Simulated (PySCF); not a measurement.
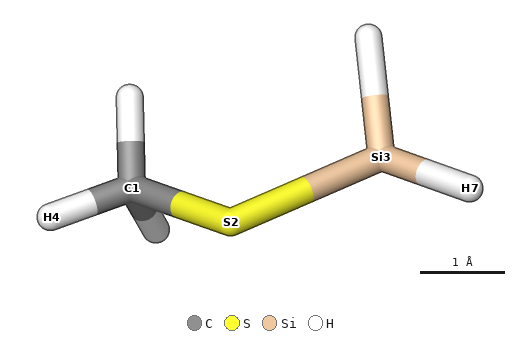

**Figure 1.** The input geometry (stick view, seen at a tilt; atoms are numbered from 1 in the order of the input).

CH$_{5}$SSi: geometry relaxation

CH$_{5}$SSi, multiplicity 2, SMILES CS[SiH2], computed with PBE0-D3(BJ)/def2-SVP geometry optimisation, gas phase (PySCF 2.14.0).

## Input
```
{"job": {"xc": "PBE0", "basis": "def2-SVP", "d3": "d3bj", "grid": 1, "kind": "geom"}, "charge": 0, "multiplicity": 2}
C      1.534504    -0.137984     0.087946
S      0.270265    -0.298704    -1.213732
Si    -1.494490     0.160991    -0.085754
H      2.492550    -0.348392    -0.375802
H      1.528523     0.873597     0.481980
H      1.337276    -0.855891     0.877819
H     -2.600674    -0.047452    -0.996800
H     -1.378025     1.503073     0.470081
```

The first line tells a small driver script what to run in PySCF; the rest is the geometry in Å.

Command:
```bash
OMP_NUM_THREADS=1 python <driver script> task.json out
```

## The program's output
```
step   0  E = -728.21081467  max force = 0.018807
step   1  E = -728.21336224  max force = 0.002423
step   2  E = -728.21347534  max force = 0.000843
step   3  E = -728.21351099  max force = 0.000485
step   4  E = -728.21352475  max force = 0.000287
optimisation converged
```

## Trajectory as extended XYZ (Å, eV, eV/Å), 5 frames, from step=0 to step=4
```
8
Properties=species:S:1:pos:R:3:forces:R:3 step=0 energy=-19815.62558
C     1.5345   -0.1380    0.0880   -0.4965   0.0125  -0.3434
S     0.2703   -0.2987   -1.2137   -0.2019  -0.0879  -0.0090
Si   -1.4945    0.1610   -0.0858    0.9671  -0.8193   0.1726
H     2.4926   -0.3484   -0.3758    0.4129  -0.0768  -0.1596
H     1.5285    0.8736    0.4820    0.1213   0.4093   0.2418
H     1.3373   -0.8559    0.8778    0.0437  -0.2738   0.3651
H    -2.6007   -0.0474   -0.9968   -0.7284   0.0528  -0.5600
H    -1.3780    1.5031    0.4701   -0.1182   0.7832   0.2926
8
Properties=species:S:1:pos:R:3:forces:R:3 step=1 energy=-19815.69491
C     1.5402   -0.1346    0.0793    0.0756  -0.0558   0.0633
S     0.2547   -0.3992   -1.1816   -0.0172   0.0603   0.0064
Si   -1.4917    0.1139   -0.0699   -0.1246   0.0220  -0.0126
H     2.5074   -0.3252   -0.4082   -0.0453   0.0168   0.0135
H     1.5318    0.8964    0.4627   -0.0127  -0.0165  -0.0357
H     1.4192   -0.8418    0.9132    0.0235   0.0342  -0.0273
H    -2.6311    0.0268   -1.0352    0.0130  -0.0506  -0.0291
H    -1.4389    1.5099    0.4859    0.0878  -0.0105   0.0216
8
Properties=species:S:1:pos:R:3:forces:R:3 step=2 energy=-19815.69798
C     1.5460   -0.0975    0.0738    0.0073   0.0091   0.0157
S     0.2573   -0.3688   -1.1843   -0.0056  -0.0203   0.0049
Si   -1.5091    0.0576   -0.0657    0.0087   0.0433  -0.0159
H     2.5106   -0.2794   -0.4198   -0.0179   0.0048   0.0022
H     1.5296    0.9352    0.4519   -0.0093  -0.0182  -0.0135
H     1.4367   -0.8026    0.9097    0.0088   0.0082  -0.0116
H    -2.6351   -0.0364   -1.0483    0.0239   0.0071   0.0071
H    -1.4446    1.4387    0.5291   -0.0159  -0.0342   0.0112
8
Properties=species:S:1:pos:R:3:forces:R:3 step=3 energy=-19815.69895
C     1.5443   -0.0935    0.0722   -0.0075  -0.0094  -0.0065
S     0.2528   -0.3925   -1.1765    0.0059   0.0082   0.0046
Si   -1.5124    0.0538   -0.0648    0.0029  -0.0249  -0.0033
H     2.5073   -0.2649   -0.4268    0.0056   0.0040  -0.0027
H     1.5140    0.9411    0.4415   -0.0048   0.0041  -0.0004
H     1.4515   -0.7942    0.9131    0.0020  -0.0012   0.0059
H    -2.6278   -0.0280   -1.0593    0.0023   0.0207   0.0101
H    -1.4383    1.4250    0.5474   -0.0065  -0.0014  -0.0077
8
Properties=species:S:1:pos:R:3:forces:R:3 step=4 energy=-19815.69933
C     1.5454   -0.0774    0.0650   -0.0051  -0.0052  -0.0067
S     0.2538   -0.3929   -1.1788    0.0007   0.0000   0.0034
Si   -1.5129    0.0243   -0.0582    0.0018  -0.0058  -0.0148
H     2.5087   -0.2367   -0.4372    0.0095   0.0022  -0.0029
H     1.5026    0.9574    0.4323   -0.0020   0.0073   0.0051
H     1.4649   -0.7775    0.9075    0.0010  -0.0039   0.0056
H    -2.6270   -0.0378   -1.0551   -0.0066   0.0030   0.0051
H    -1.4438    1.3875    0.5715    0.0008   0.0024   0.0052
```

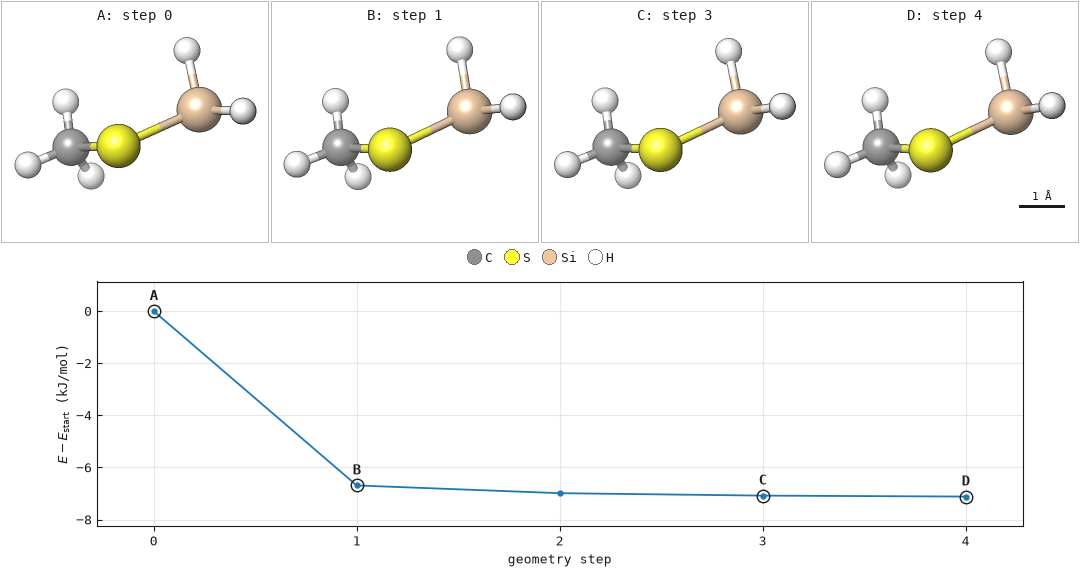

**Figure 2.** Frames of the relaxation (ball-and-stick view, seen at a tilt) above the curves, on which the letters mark them (steps are counted from 0).

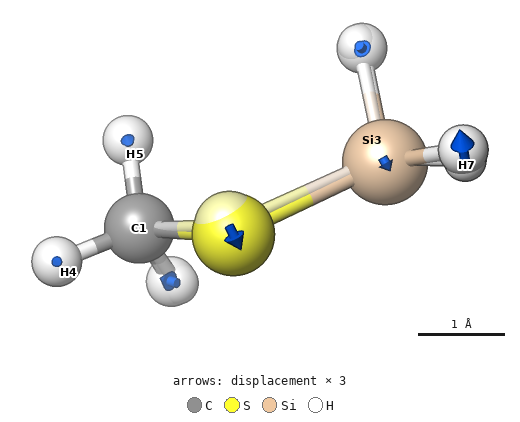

**Figure 3.** Start (faint) and end (solid) with the displacements as blue arrows, magnified 3 times (ball-and-stick view, seen at a tilt). The two geometries are laid on each other by the best rigid fit. H7 moves most after the best rigid fit: 0.16 Å. Largest moves by element: H 0.16 Å, S 0.11 Å, Si 0.06 Å, C 0.01 Å. Distances before and after: Si3–H7 1.448 → 1.496 Å, Si3–H8 1.457 → 1.503 Å, C1–H5 1.086 → 1.099 Å, C1–H4 1.085 → 1.098 Å. Among the angles that change: H7–Si3–H8 115.7° → 110.5°. Over 4 geometry steps the energy falls by 7.12 kJ/mol. Largest force component: 0.97 eV/Å at the start, 0.015 eV/Å at the end. (Atoms are counted from 1 in the order of the input.)

## Summary

| quantity | value |
| --- | --- |
| outcome | converged |
| total energy | −728.213525 hartree |
| ⟨S²⟩ | 0.753 |
| dipole moment | 1.51 D |
| point group | C1 |
| hardware | 1 CPU thread, shared host |
| wall time | 8.2 s |
| peak memory | 0.41 GiB |

Hardware: one thread of Intel Xeon 6975P-C. The machine was shared with other jobs.
